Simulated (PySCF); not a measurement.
## What a change does: NMR shielding calculation on C$_{5}$H$_{4}$F$_{2}$

System: C$_{5}$H$_{4}$F$_{2}$.
Method of run 1: GIAO PBE0/STO-3G NMR shielding, non-relativistic, gas phase (PySCF 2.14.0).

The geometry comes from this level: PBE0-D3(BJ)/def2-SVP. Text and figures count atoms from 1; the logs count them from 0 in places.

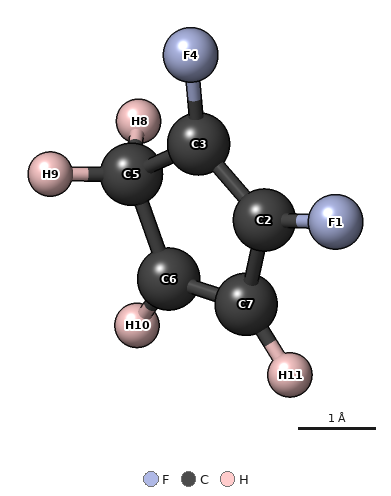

The structure as given in the input (ball-and-stick view, seen at a tilt; atoms are numbered from 1 in the order of the input).

Input, run 1:
```
{"job": {"kind": "nmr", "xc": "PBE0", "basis": "STO-3G", "pop": true}, "charge": 0, "multiplicity": 1}
F      2.284847     1.183803    -0.362831
C      1.121299     0.583502    -0.175021
C      0.782705    -0.671349    -0.530273
F      1.533550    -1.573791    -1.140309
C     -0.627552    -0.933702    -0.132374
C     -1.046790     0.357653     0.505092
C     -0.016291     1.227009     0.472968
H     -0.702433    -1.782932     0.570712
H     -1.256036    -1.191158    -1.003899
H     -2.035458     0.532822     0.928068
H      0.006846     2.247485     0.857054
```

The first line tells a small driver script what to run in PySCF; the rest is the geometry in Å.

Launched with:
```bash
OMP_NUM_THREADS=1 python <driver script> task.json out
```

Hardware: 1 CPU thread, shared host.

Output (run 1):
```
coarse grid: 10088 points
cycle   1  E = -386.9284951069  dE =  1.383e+00  |g| = 4.426e-01  |ddm| = 4.713e+00
cycle   2  E = -386.9008212581  dE =  2.767e-02  |g| = 5.918e-01  |ddm| = 1.372e+00
cycle   3  E = -387.0018600590  dE = -1.010e-01  |g| = 3.557e-02  |ddm| = 7.377e-01
cycle   4  E = -387.0021124139  dE = -2.524e-04  |g| = 2.514e-02  |ddm| = 8.624e-02
cycle   5  E = -387.0022965983  dE = -1.842e-04  |g| = 8.614e-03  |ddm| = 4.677e-02
cycle   6  E = -387.0023216435  dE = -2.505e-05  |g| = 1.455e-03  |ddm| = 1.485e-02
cycle   7  E = -387.0023224556  dE = -8.121e-07  |g| = 2.000e-04  |ddm| = 2.474e-03
final grid: 100736 points
cycle   8  E = -386.9614818064  dE = -5.057e-06  |g| = 3.004e-03  |ddm| = 1.043e-02
cycle   9  E = -386.9614815779  dE =  2.285e-07  |g| = 3.160e-03  |ddm| = 8.259e-03
cycle  10  E = -386.9614847493  dE = -3.171e-06  |g| = 2.464e-04  |ddm| = 4.310e-03
cycle  11  E = -386.9614847664  dE = -1.708e-08  |g| = 9.329e-05  |ddm| = 4.011e-04
cycle  12  E = -386.9614847689  dE = -2.484e-09  |g| = 2.514e-05  |ddm| = 1.376e-04
cycle  13  E = -386.9614847691  dE = -1.993e-10  |g| = 4.633e-06  |ddm| = 4.062e-05
converged SCF energy = -386.9614847691

GIAO shielding tensors (ppm)
atom      isotropic    diamagn.    paramagn.     s11        s22        s33       span
  0 F      358.855     451.319     -92.464    254.112    306.953    515.499    261.388
  1 C      116.676     260.407    -143.731     60.956    135.946    153.127     92.171
  2 C      114.034     260.051    -146.017     62.999    125.366    153.737     90.738
  3 F      343.514     451.543    -108.029    227.759    272.485    530.297    302.538
  4 C      200.765     247.331     -46.566    192.832    197.866    211.596     18.764
  5 C      125.639     255.268    -129.630     45.411    128.455    203.050    157.638
  6 C      121.402     256.216    -134.815     41.686    123.744    198.776    157.090
  7 H       30.395      29.893       0.502     25.532     27.402     38.251     12.719
  8 H       30.391      29.887       0.504     25.531     27.401     38.241     12.710
  9 H       27.107      30.559      -3.452     25.326     26.689     29.307      3.981
 10 H       26.683      30.409      -3.726     24.795     26.049     29.204      4.408
```

For run 2 the input was changed thus:
```diff
-"basis": "STO-3G"
+"basis": "IGLO-III"
```

Predict how the results change.

The total energy of run 2 is 3358.8 kcal/mol lower, which measures the change of settings and not a stability. The HOMO goes from −3.33 to −6.40 eV. The LUMO goes from 2.45 to −0.80 eV. The dipole moment goes from 1.11 to 2.49 D. Of all shieldings, the largest change is that of C3, by −84.7 ppm. The SCF takes 14 iterations against 13. The basis functions go from 39 to 285.

Output (run 2):
```
coarse grid: 10088 points
cycle   1  E = -392.2523801661  dE =  1.231e+00  |g| = 5.929e-01  |ddm| = 2.492e+00
cycle   2  E = -392.2105716559  dE =  4.181e-02  |g| = 7.978e-01  |ddm| = 6.326e-01
cycle   3  E = -392.3088994296  dE = -9.833e-02  |g| = 1.028e-01  |ddm| = 3.567e-01
cycle   4  E = -392.3106059789  dE = -1.707e-03  |g| = 4.602e-02  |ddm| = 7.038e-02
cycle   5  E = -392.3110783883  dE = -4.724e-04  |g| = 9.810e-03  |ddm| = 2.658e-02
cycle   6  E = -392.3110932795  dE = -1.489e-05  |g| = 4.988e-03  |ddm| = 7.059e-03
cycle   7  E = -392.3110988753  dE = -5.596e-06  |g| = 6.865e-04  |ddm| = 2.584e-03
final grid: 100736 points
cycle   8  E = -392.3140566569  dE = -9.176e-05  |g| = 7.001e-03  |ddm| = 5.663e-02
cycle   9  E = -392.3140473222  dE =  9.335e-06  |g| = 1.006e-02  |ddm| = 8.163e-03
cycle  10  E = -392.3140669345  dE = -1.961e-05  |g| = 1.088e-03  |ddm| = 4.230e-03
cycle  11  E = -392.3140671002  dE = -1.657e-07  |g| = 3.461e-04  |ddm| = 8.230e-04
cycle  12  E = -392.3140671213  dE = -2.114e-08  |g| = 7.895e-05  |ddm| = 2.114e-04
cycle  13  E = -392.3140671223  dE = -9.625e-10  |g| = 3.800e-05  |ddm| = 5.626e-05
cycle  14  E = -392.3140671226  dE = -3.148e-10  |g| = 6.876e-06  |ddm| = 2.140e-05
converged SCF energy = -392.3140671226

GIAO shielding tensors (ppm)
atom      isotropic    diamagn.    paramagn.     s11        s22        s33       span
  0 F      329.120     467.460    -138.340    240.269    303.042    444.048    203.779
  1 C       33.082     254.047    -220.966    -29.065     56.027     72.282    101.348
  2 C       29.298     254.121    -224.823    -24.430     41.217     71.106     95.536
  3 F      326.651     467.559    -140.908    238.057    278.215    463.682    225.625
  4 C      145.767     251.789    -106.023    136.873    143.540    156.887     20.013
  5 C       56.119     254.711    -198.592    -58.883     62.906    164.333    223.216
  6 C       45.428     256.726    -211.297    -58.391     55.326    139.350    197.740
  7 H       28.297      29.360      -1.062     24.252     26.653     33.988      9.736
  8 H       28.292      29.362      -1.070     24.258     26.651     33.968      9.710
  9 H       25.419      30.190      -4.771     24.081     25.437     26.737      2.656
 10 H       24.849      29.993      -5.144     23.789     23.799     26.959      3.170
```

The two runs side by side:

| quantity | run 1 | run 2 |
| --- | --- | --- |
| outcome | converged | converged |
| total energy (hartree) | −386.961485 | −392.314067 |
| HOMO (eV) | −3.33 | −6.40 |
| LUMO (eV) | 2.45 | −0.80 |
| dipole moment (D) | 1.11 | 2.49 |
| shielding of F1 (ppm) | 358.9 | 329.1 |
| shielding of C2 (ppm) | 116.7 | 33.1 |
| shielding of C3 (ppm) | 114.0 | 29.3 |
| shielding of F4 (ppm) | 343.5 | 326.7 |
| shielding of C5 (ppm) | 200.8 | 145.8 |
| shielding of C6 (ppm) | 125.6 | 56.1 |
| shielding of C7 (ppm) | 121.4 | 45.4 |
| SCF iterations | 13 | 14 |
| basis functions | 39 | 285 |
| wall time (shared host) | 3 s | 33 s |

Hardware used for the timed runs behind this: one thread of Arm Neoverse V1. The machines were shared with other jobs.
